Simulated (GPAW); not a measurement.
# Si chain with an Au atom bridging one bond: current against bias, fitted and tested on a withheld row

System: Si chain with an Au atom bridging one bond, 10 Si and 1 Au in the cell. Cell as run: a = 9.000, b = 9.000, c = 22.200 Å, angles 90.0, 90.0, 90.0°, 11 atoms. From the study “The basis that the transmission of a Si chain with an Au atom bridging one bond needs”.

Method: GPAW LCAO, PAW setups; Landauer transmission from Green's functions with principal layers (ASE), zero bias; GPAW LCAO, PAW setups; Landauer transmission from Green's functions with principal layers (ASE), zero bias (GPAW 26.7.0). Settings shared by all rows: DZP basis, PBE, grid spacing 0.2 Å, smearing width 0.1 eV, energies (-2, 2, 0.05) eV, broadening 0.0001 eV, 1×1×4 SCF mesh, 17 k-points along the leads, period 6.6 Å, temperature 200 K. The geometry was built from estimated bond lengths and not relaxed, so the numbers describe this model structure. The run had no spin polarisation, so a magnetic state, which chains and small molecules with open shells often have, wasn't tested. Spin-orbit coupling is left out, which matters for the heavy atoms here. The currents use the zero-bias T(E) throughout, which holds only while the bias is small against the distance to the nearest feature.

Current through one cell, from the zero-bias transmission. not self-consistent under bias; the bias window is split evenly.

Computed values, one withheld:

```csv
bias (V),current (μA)
0.1,20.1
0.2,40.2
0.5,100.2
1,198.7
1.5,?
2,381.1
```

**Question.** What current should the row at bias = 1.5 V hold? Fit a suitable law to the other rows.

**Law.** With a transmission fixed at zero bias and a window split evenly, the current is odd in the bias: the first term is the conductance and the next ones follow the change of the transmission across the window. In symbols, I = c1 V + c3 V³ + c5 V⁵, with current in μA.

**Fit.** Least squares on 5 rows gives c1 = 200.975, c3 = -2.1676 and c5 = -0.10969.

```csv
bias (V),computed,fit,computed − fit
0.1,20.1,20.10,0.00
0.2,40.2,40.18,0.02
0.5,100.2,100.21,-0.01
1,198.7,198.70,0.00
2,381.1,381.10,0.00
```

In this fit the linear term is a conductance of 2.59 G₀ (G₀ = 77.48 μS).

**Prediction.** At bias = 1.5 V the law predicts 293.31 μA. The computed value is 293.8 μA, 0.49 above the prediction (0.2 % of it). The row lies between fitted rows, so this is an interpolation. The miss is 41 times the rms residual of the fit, 0.01.

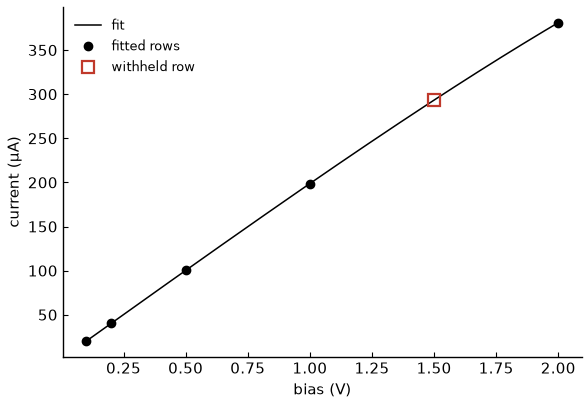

The rows, the fitted law and the withheld row.

Run time: 42 s on 1 thread of Arm Neoverse V1, shared host (GPAW, transmission, PBE, LCAO, Si10Au, 11 atoms, k-mesh 1×1×4, basis dzp, transverse mesh 1×1).

[Logs are printed without paths, hosts, clocks, repeated set-up lines and the standing remarks that a program may print on its own settings, such as how far it seeks lower states.]

[Hosts, paths, dates, database ids (printed as entryN), source tags and the programs' standing remarks are cut or masked in the printed files.]
